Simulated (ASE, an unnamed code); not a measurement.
# Generalised stacking fault on (110) of a KCl-RbCl solid solution (80 atoms): a single point

Aim: energy, forces, charges and density of states of generalised stacking fault on (110) of a KCl-RbCl solid solution (80 atoms) at a fixed geometry.

Main program and level: unnamed code; Kohn-Sham DFT, PBE, PAW (set soft_2), plane waves.

## 1. The structure

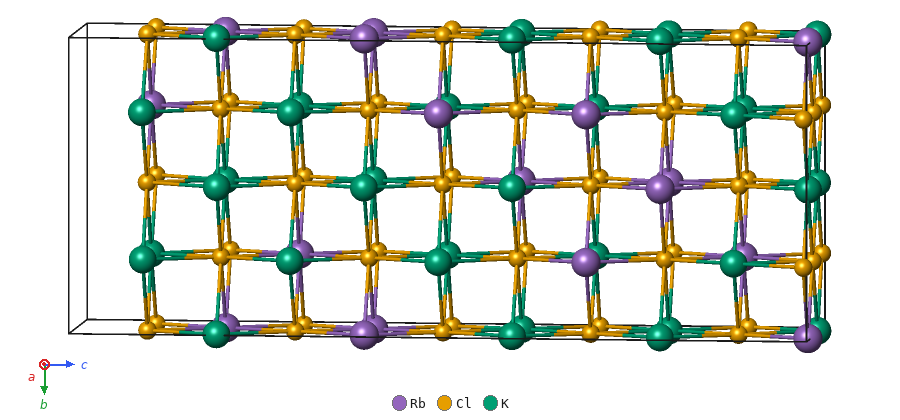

Start, viewed from the side, with the c axis across the page; rubidium purple, chlorine orange, potassium teal. Some periodic images of atoms are drawn too.

The cell holds 80 atoms: 13 Rb, 40 Cl and 27 K. Cell: a = 7.339 Å, b = 10.379 Å, c = 26.113 Å, α = 90.0°, β = 86.0°, γ = 90.0°. It derives from KCl and RbCl. CsCl-type KCl lattice (a = 3.6697 Å, the value set for the mixture), cell with z along [110], 2 x 2 x 5 periods; the third cell vector is tilted by 0.500 of [001] and lengthened by 0.1 Å, so the cell holds one fault; displaced by a Gaussian of 0.01 Å; 13 of 40 K sites given to Rb at random (lattice constant by Vegard's rule between KCl and RbCl).

Limits known from the start: The host structure and its lattice constant were typed by rule, without a check against the phase diagram.

## 2. Plane-wave single point

The electrons are solved once, with the atoms held.

input.yaml

```yaml
crystal:
  lattice:
    - [7.3394, 0.0, 0.0]
    - [0.0, 10.37948, 0.0]
    - [1.83485, 0.0, 26.0487]
  atoms:
    - { symbol: Rb, position: [0.75024, 0.00092, 0.99566] }
    - { symbol: Cl, position: [0.22457, 0.00062, 0.09925] }
    - { symbol: K, position: [0.25159, 0.99894, 0.99608] }
    - { symbol: Cl, position: [0.72647, 0.9991, 0.09992] }
    - { symbol: K, position: [0.74869, 0.49869, 0.99572] }
    - { symbol: Cl, position: [0.22666, 0.49817, 0.09923] }
    - { symbol: K, position: [0.24853, 0.49943, 0.99551] }
    - { symbol: Cl, position: [0.72815, 0.49891, 0.09929] }
    - { symbol: K, position: [0.97671, 0.25071, 0.09866] }
    - { symbol: Cl, position: [0.20152, 0.24935, 0.19882] }
    - { symbol: Rb, position: [0.47521, 0.24975, 0.0991] }
    - { symbol: Cl, position: [0.70188, 0.24953, 0.19853] }
    - { symbol: K, position: [0.95228, 0.99888, 0.19899] }
    - { symbol: Cl, position: [0.17611, 0.00132, 0.29812] }
    - { symbol: Rb, position: [0.45009, 0.00078, 0.19902] }
    - { symbol: Cl, position: [0.67573, 0.99887, 0.29884] }
    - { symbol: K, position: [0.97378, 0.74814, 0.09963] }
    - { symbol: Cl, position: [0.1992, 0.75033, 0.19914] }
    - { symbol: K, position: [0.47671, 0.75142, 0.09866] }
    - { symbol: Cl, position: [0.70144, 0.74958, 0.1989] }
    - { symbol: K, position: [0.94998, 0.50196, 0.19937] }
    - { symbol: Cl, position: [0.17515, 0.49997, 0.29846] }
    - { symbol: K, position: [0.45032, 0.50155, 0.19845] }
    - { symbol: Cl, position: [0.6761, 0.49973, 0.29901] }
    - { symbol: K, position: [0.92371, 0.24855, 0.29879] }
    - { symbol: Cl, position: [0.14991, 0.25023, 0.39814] }
    - { symbol: K, position: [0.42662, 0.24952, 0.29866] }
    - { symbol: Cl, position: [0.64811, 0.25172, 0.39778] }
    - { symbol: Rb, position: [0.89782, 0.99859, 0.39799] }
    - { symbol: Cl, position: [0.12532, 0.00269, 0.49788] }
    - { symbol: Rb, position: [0.39738, 0.00218, 0.39826] }
    - { symbol: Cl, position: [0.62589, 0.99894, 0.49801] }
    - { symbol: K, position: [0.92542, 0.74991, 0.29759] }
    - { symbol: Cl, position: [0.14876, 0.75149, 0.3978] }
    - { symbol: Rb, position: [0.4254, 0.75012, 0.2985] }
    - { symbol: Cl, position: [0.65075, 0.7496, 0.39834] }
    - { symbol: K, position: [0.90112, 0.50076, 0.39757] }
    - { symbol: Cl, position: [0.12294, 0.49905, 0.49769] }
    - { symbol: K, position: [0.40129, 0.49924, 0.39807] }
    - { symbol: Cl, position: [0.62476, 0.50026, 0.49752] }
    - { symbol: Rb, position: [0.87584, 0.24981, 0.49807] }
    - { symbol: Cl, position: [0.09927, 0.24918, 0.5978] }
    - { symbol: K, position: [0.3763, 0.25017, 0.49754] }
    - { symbol: Cl, position: [0.60166, 0.24835, 0.59776] }
    - { symbol: K, position: [0.85147, 0.99892, 0.59714] }
    - { symbol: Cl, position: [0.07744, 0.99979, 0.6969] }
    - { symbol: K, position: [0.35405, 0.99889, 0.59774] }
    - { symbol: Cl, position: [0.57409, 0.00089, 0.6967] }
    - { symbol: K, position: [0.87734, 0.75044, 0.49765] }
    - { symbol: Cl, position: [0.10015, 0.74896, 0.59783] }
    - { symbol: K, position: [0.37821, 0.75048, 0.49779] }
    - { symbol: Cl, position: [0.59993, 0.74877, 0.59786] }
    - { symbol: K, position: [0.85041, 0.49884, 0.59711] }
    - { symbol: Cl, position: [0.07554, 0.4991, 0.69631] }
    - { symbol: Rb, position: [0.35084, 0.49942, 0.59705] }
    - { symbol: Cl, position: [0.57493, 0.50057, 0.69699] }
    - { symbol: Rb, position: [0.82638, 0.25001, 0.69702] }
    - { symbol: Cl, position: [0.04894, 0.24898, 0.79682] }
    - { symbol: K, position: [0.32558, 0.24964, 0.69698] }
    - { symbol: Cl, position: [0.55212, 0.25107, 0.79683] }
    - { symbol: K, position: [0.80206, 0.00029, 0.79629] }
    - { symbol: Cl, position: [0.02515, 0.9996, 0.89657] }
    - { symbol: K, position: [0.30221, 0.00109, 0.79594] }
    - { symbol: Cl, position: [0.52676, 0.00119, 0.896] }
    - { symbol: Rb, position: [0.82386, 0.74889, 0.69675] }
    - { symbol: Cl, position: [0.04785, 0.74988, 0.79577] }
    - { symbol: K, position: [0.32781, 0.74961, 0.69764] }
    - { symbol: Cl, position: [0.55127, 0.74917, 0.79655] }
    - { symbol: Rb, position: [0.79991, 0.50013, 0.79658] }
    - { symbol: Cl, position: [0.02781, 0.50137, 0.89549] }
    - { symbol: Rb, position: [0.30243, 0.50019, 0.79643] }
    - { symbol: Cl, position: [0.52794, 0.49923, 0.89666] }
    - { symbol: K, position: [0.7742, 0.24854, 0.89646] }
    - { symbol: Cl, position: [0.00198, 0.24951, 0.99587] }
    - { symbol: K, position: [0.27701, 0.24925, 0.89615] }
    - { symbol: Cl, position: [0.50016, 0.2492, 0.99604] }
    - { symbol: K, position: [0.77702, 0.74971, 0.89558] }
    - { symbol: Cl, position: [7.0e-05, 0.74949, 0.99572] }
    - { symbol: Rb, position: [0.27753, 0.75033, 0.89632] }
    - { symbol: Cl, position: [0.50337, 0.75161, 0.99571] }
kpoints:
  mp_grid: { grid: [2, 1, 1] }
hamiltonian:
  xc: pbe
scf:
  occupations: { method: gaussian, width: 0.025 }
output:
  forces: true
  stress: true
  populations: true
  dos:
    method: { smearing: { sigma: 0.15 } }
    de: 0.1
    projected: { site_lists: { Cl: [Cl], K: [K], Rb: [Rb] } }
  eigenvalues: true
  write_density: true
  write_potential: true
  volumetric_format: npy
```

On the command line:

```
dft run input.yaml --threads 8 --pin off --max-ram 15872MiB --backend cpu --events-out ev --progress --plain --runs-dir out
```

Numbers of over 12 decimals in the logs are rounded to 6 here.

Log:

```text
Engine: dft, aarch64-unknown-linux-gnu
Pseudopotentials: kind: paw
Pseudopotential: Rb, paw, valence charge 9, recommended cutoff 420 eV (normal), Rb.paw
Pseudopotential: Cl, paw, valence charge 7, recommended cutoff 420 eV (normal), Cl.paw
Pseudopotential: K, paw, valence charge 9, recommended cutoff 420 eV (normal), K.paw
[... 5 lines on functional and potentials left out ...]
Crystal: 80 atoms, lattice volume = 1984.368 Å³
Basis set: ecut = 420 eV, 38807 PW (Γ), exchange–correlation on 100×144×360 points (8 copies of the dense FFT grid, shifted against one another)
Bands: 400, of which v1, the nominal top of the filled ones, is band 320 counted from 1 (319 counted from 0)
Symmetry: 1 space group operations
Space group: P1 (ITA 1), of the structure as read, at distance tolerance 1.3e-4 Å
k-points: 2
[... 7 lines on functional and potentials left out ...]
Initial density: superposition of atomic densities (neutral atoms: chi_scale 0, normalization atom), corrected by the library's trained network
Initial wavefunctions: pseudopotential atomic-orbital guess
Functional: x = pbe(κ = 0.804, μ = 0.219515), c = pbe(β = 0.066725)
SCF iter   1: F=—  HF=-127320.149843 eV  |F-HF|=—  |Δ(HF+E_count)|=         —  Δρ=4.09e-4  dr2=1.42e-2  ethr=1.77e-3  ⟨swp⟩=12.0  Hψ=4848  notcnv=0  defer=36
preconditioner: auto → Resta (q_TF=auto, 2.259 Å⁻¹)  ε∞=2.9  [insulator: Δε(μ)=5.499 eV  Ē_g=14.316 eV  σ=0.025 eV  W_gap=1.00  n_scr=398 (ndim 8)  ℏωp=19.7 eV  f_vac=0.003  D(μ)=0.00/eV (n_scr^D=0)  ε∞_Penn≈2.9]
SCF iter   2: F=—  HF=-127320.123366 eV  |F-HF|=—  |Δ(HF+E_count)|=   2.65e-2  Δρ=2.26e-4  dr2=3.66e-3  ethr=2.22e-6  ⟨swp⟩=3.0  Hψ=1391  notcnv=0  defer=89
SCF iter   3: F=—  HF=-127320.122082 eV  |F-HF|=—  |Δ(HF+E_count)|=   1.28e-3  Δρ=1.03e-4  dr2=3.36e-4  ethr=5.72e-7  ⟨swp⟩=2.0  Hψ=1138  notcnv=0  defer=89
SCF iter   4: F=—  HF=-127320.122004 eV  |F-HF|=—  |Δ(HF+E_count)|=   7.78e-5  Δρ=3.74e-5  dr2=3.13e-5  ethr=5.25e-8  ⟨swp⟩=3.0  Hψ=1134  notcnv=0  defer=89
SCF iter   5: F=—  HF=-127320.120594 eV  |F-HF|=—  |Δ(HF+E_count)|=   1.41e-3  Δρ=8.03e-6  dr2=1.25e-6  ethr=4.90e-9  ⟨swp⟩=2.0  Hψ=1398  notcnv=0  defer=130
SCF iter   6: F=—  HF=-127320.120595 eV  |F-HF|=—  |Δ(HF+E_count)|=   8.65e-7  Δρ=2.29e-6  dr2=1.46e-7  ethr=1.95e-10  ⟨swp⟩=2.0  Hψ=1217  notcnv=0  defer=130
SCF iter   7: F=-127320.120595 eV  HF=-127320.120595 eV  |F-HF|=4.37e-10  |Δ(HF+E_count)|=   3.35e-9  Δρ=7.68e-7  dr2=8.75e-9  ethr=1.56e-11  ⟨swp⟩=18.0  Hψ=6611  notcnv=0
SCF 1 converged in 7 iterations: F = -127320.120595 eV  dr2 = 8.75e-9
  greatest PAW one-centre occupation: 0.988 electrons in one spin orbital (limit 2), on the K atom at site 8 (counted from 0), in its partial waves of l = 0
SCF converged after 7 iterations
Free energy (F): -127320.120595 eV
Harris-Foulkes:  -127320.120595 eV  (|F-HF|=4.37e-10)
Internal energy: -127320.120595 eV  (E = F + TS)
E sigma→0 (E₀):  -127320.120595 eV
Fermi energy:    6.414926 eV
--- Per-component energies (eV) ---
  E_band       = -3488.007022
  E_kinetic    = 15945.221125
  E_local      = -27233.201807  (includes V_loc(G=0)·N_el)
  E_nonlocal   = 3740.169815
  E_hartree    = 8209.133063
  E_xc         = -9711.549059
  E_vxc        = -11218.936968  (∫ρ·V_xc dr)
  E_paw        = -81520.704054  (= ΣΔE_a)
  E_vpaw       = -1139.521491  (= ΣTr[D̂ρ^β])
  E_aug_tail   = 0.003472  (compensation charges beyond the density's cutoff)
  E_ewald      = -36749.193149
  E_smearing   = -0.000000  (= −TS)
  E_closure    = 0.000000  (closes the sum)
  Σ components = -127320.120595   (vs F -127320.120595, Δ=0.00e0)
--- Forces (eV/Å), atoms counted from 1 ---
  atom   1  Rb     0.03785547    -0.02551682    -1.23767479
  atom   2  Cl    -0.16536854    -0.16095368     0.65389571
  atom   3  K     -0.02797301     0.00061542    -0.92889226
  atom   4  Cl     0.17769206    -0.12607616     1.22214486
  atom   5  K      0.02475755     0.03185675    -0.88933648
  atom   6  Cl    -0.07246328     0.19590975     0.73435607
  atom   7  K      0.00508819     0.02480178    -0.85318800
  atom   8  Cl     0.05748862     0.15343544     0.74514661
  atom   9  K     -0.00368956    -0.01072313     1.02586680
  atom  10  Cl    -0.21027271     0.17114492     0.14410193
  atom  11  Rb     0.03083856     0.01031381     1.46132780
  atom  12  Cl     0.18445306     0.15032187     0.16144502
  atom  13  K     -0.03131249     0.04893346    -0.00733633
  atom  14  Cl    -0.19976578     0.09067088    -0.08482374
[...]
atom  79  Rb    -0.02580293     0.02457798    -0.02083505
  atom  80  Cl    -0.03738192    -0.17578825    -0.69519630
  max |Σ_I F_I| component: 4.01e-5 eV/Å
--- Stress (GPa, compression-positive) ---
        5.184462       0.007831       0.004343
        0.007831       4.668084      -0.003080
        0.004343      -0.003080       6.600025
  P = ⅓ Tr σ = 5.4842 GPa (54.842 kbar)
--- Band table (eV) ---
  k-point 0: bands = ["-24.1640", "-24.1626", "-24.1588", "-24.1551", [... 384 levels ...], "12.0823", "12.0922", "12.1375", "12.2189", "12.2344", "12.2463", "12.2625", "12.2735", "12.2842", "12.2895", "12.3110", "12.3213"]
  k-point 1: bands = ["-24.1633", "-24.1611", "-24.1565", "-24.1501", [... 384 levels ...], "12.1030", "12.1083", "12.1478", "12.1669", "12.2051", "12.2362", "12.2484", "12.2662", "12.2864", "12.3018", "12.3374", "12.3427"]
--- Löwdin populations: 80 sites ---
  site symbol       q [e]
     0     Rb      8.1931
     1     Cl      7.6979
     2      K      8.2458
[...]
79     Cl      7.6989
  spilling = 0.004386 (of n_electrons = 640.000000)
```

Wall time 41 s (8 threads of Arm Neoverse V2, shared host); peak memory 6.8 GiB; 5.2 min of CPU time.

Numbers from this run:

```yaml
free_energy: -127320.1206 eV
free_energy_per_atom: -1591.5015 eV/atom
scf_cycles: 7
pressure: 5.484 GPa
r_m_s_force_component: 0.2741 eV/Å
longest_force: 1.581 eV/Å
fermi_energy: 6.415 eV
spacing_of_highest_filled_and_lowest_empty_level: 5.502 eV
spilling_of_the_projection: 0.004386
```

Neighbours are counted within 3.62 Å (Cl-K), 3.62 Å (Cl-Rb).

Length of the force by element and coordination:

```
element  coordination  atoms  mean length of the force (eV/Å)  spread   least    most
     Cl           all     40                            0.368   0.308   0.123    1.58
     Cl             7      8                            0.905   0.312   0.606    1.58
     Cl             8     32                            0.234   0.067   0.123   0.358
      K           all     27                            0.239   0.363  0.0072    1.03
      K             7      6                            0.915  0.0674   0.826    1.03
      K             8     21                           0.0455  0.0209  0.0072   0.089
     Rb           all     13                            0.251   0.471  0.0237    1.46
     Rb             7      2                             1.35   0.112    1.24    1.46
     Rb             8     11                           0.0513  0.0174  0.0237  0.0768
```

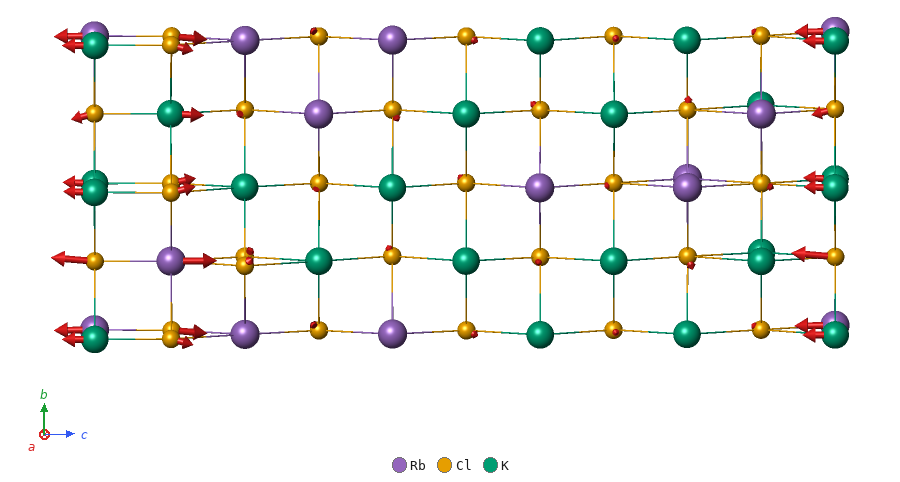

Forces as arrows; the longest in the cell is 1.58 eV/Å. Drawn is a slice 4 Å thick, seen along the normal of the bc plane.

Löwdin charges by element and coordination (they lack the spilled electrons, 0.035 e an atom on average):

```
element  coordination  atoms  mean charge (e)  spread   least    most
     Cl           all     40           -0.699  8.0e-4  -0.701  -0.698
     Cl             7      8           -0.699   0.001  -0.701  -0.698
     Cl             8     32           -0.699  6.0e-4  -0.701  -0.698
      K           all     27            0.756  0.0066   0.742   0.767
      K             7      6            0.762  0.0045   0.754   0.767
      K             8     21            0.754  0.0062   0.742   0.763
     Rb           all     13            0.797  0.0058   0.787   0.807
     Rb             7      2            0.805  0.0018   0.803   0.807
     Rb             8     11            0.796  0.0051   0.787   0.804
```

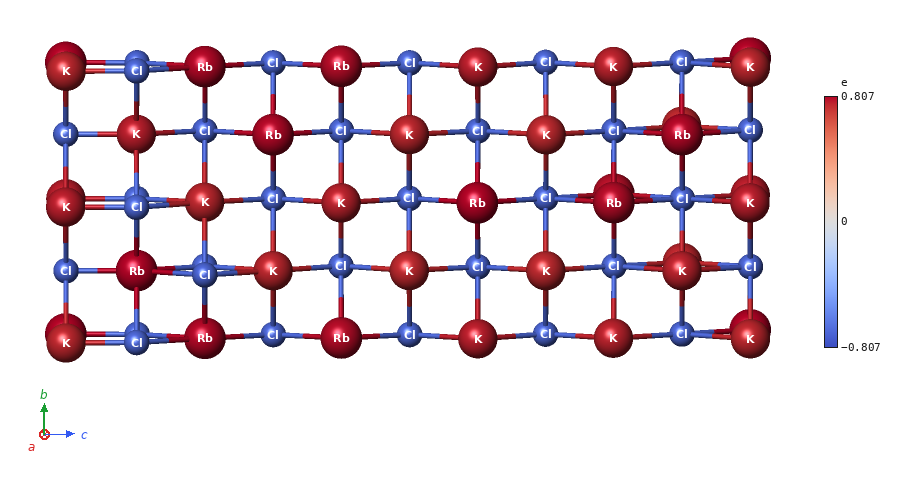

Atoms coloured by Löwdin charge. Drawn is a slice 4 Å thick, seen along the normal of the bc plane.

States in the cell by windows of 1 eV, zero at the Fermi level; the larger projections on atomic orbitals stand beside the total:

```csv
from (eV),to (eV),total,Cl p,K s
-10,-6,0.0,0.0,0.0
-6,-5,0.2,0.2,0.0
-5,-4,74.7,69.1,2.4
-4,-3,138.4,133.2,0.9
-3,-2,26.7,26.3,0.0
-2,2,0.0,0.0,0.0
2,3,1.0,0.0,0.6
3,4,15.8,0.2,4.0
4,5,61.2,1.4,12.1
```

Between -26 and -10 eV lie 320 more states.

The stored curve holds about 560 of the 640 electrons; the rest, give or take the few that broadening carries across the Fermi level, lie in deeper levels below its range.

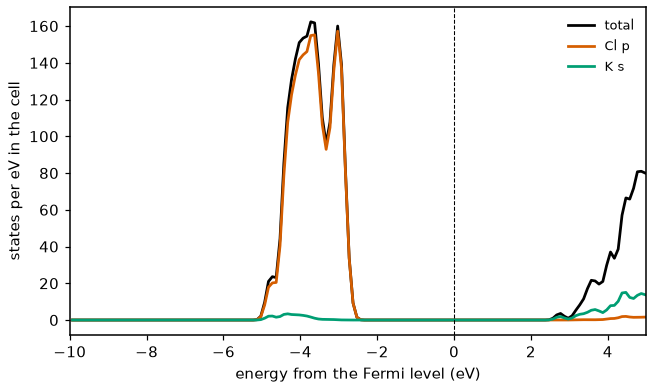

Total and projected density of states, with the broadening of the input.

The levels nearest the highest filled one (over half full), pooled over k-points and spins:

| level less the highest filled one (eV) | occupation |
| --- | --- |
| -0.104 | 2 |
| -0.0862 | 2 |
| -0.0367 | 2 |
| -0.036 | 2 |
| -0.0144 | 2 |
| 0 | 2 |
| 5.50 | 0 |
| 5.95 | 0 |
| 6.07 | 0 |
| 6.17 | 0 |
| 6.26 | 0 |
| 6.30 | 0 |

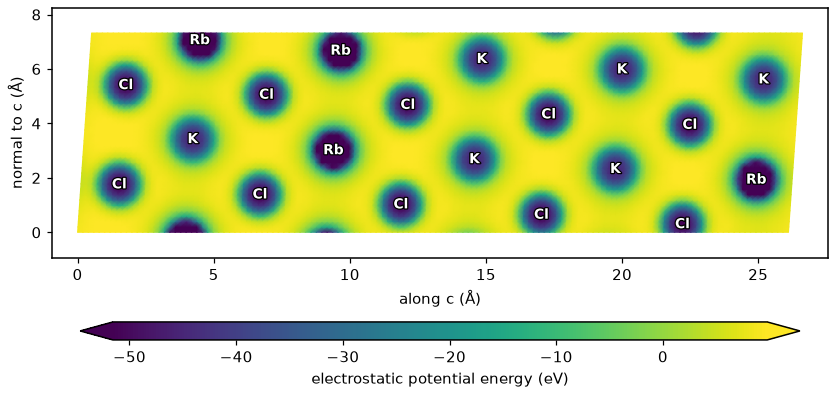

Electrostatic potential energy in the ca plane at fractional y = 0.000, with atoms of Rb and Cl and K within 0.2 Å of it. With pseudopotentials it is smooth inside the atoms' cores, unlike the true potential. The map starts off the cell's origin, so that atoms lie inside it.

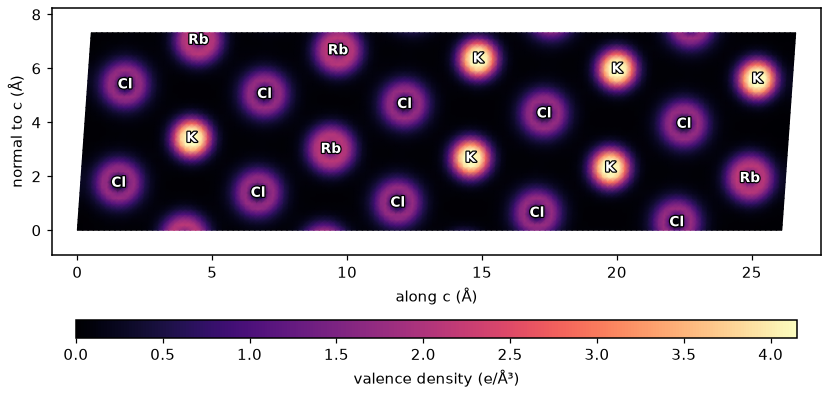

Valence density in the ca plane at fractional y = 0.000, with atoms of Rb and Cl and K within 0.2 Å of it. It is the smooth field of the valence electrons, not physical close to the nuclei. The map starts off the cell's origin, so that atoms lie inside it.

Forces differ by site in this geometry: Cl atoms with 7 neighbours bear 0.90 eV/Å on average, against 0.23 eV/Å for those with 8. Mean Löwdin charges: Cl -0.70, K +0.76, Rb +0.80 e (they miss 0.44 % of the electrons, so they add up to more than the cell's charge).

(Part 1 of 2 ends here.)

[Logs are printed without paths, hosts, clocks, repeated set-up lines and the standing remarks that a program may print on its own settings, such as how far it seeks lower states.]

[Hosts, paths, dates, database ids (printed as entryN), source tags and the programs' standing remarks are cut or masked in the printed files.]
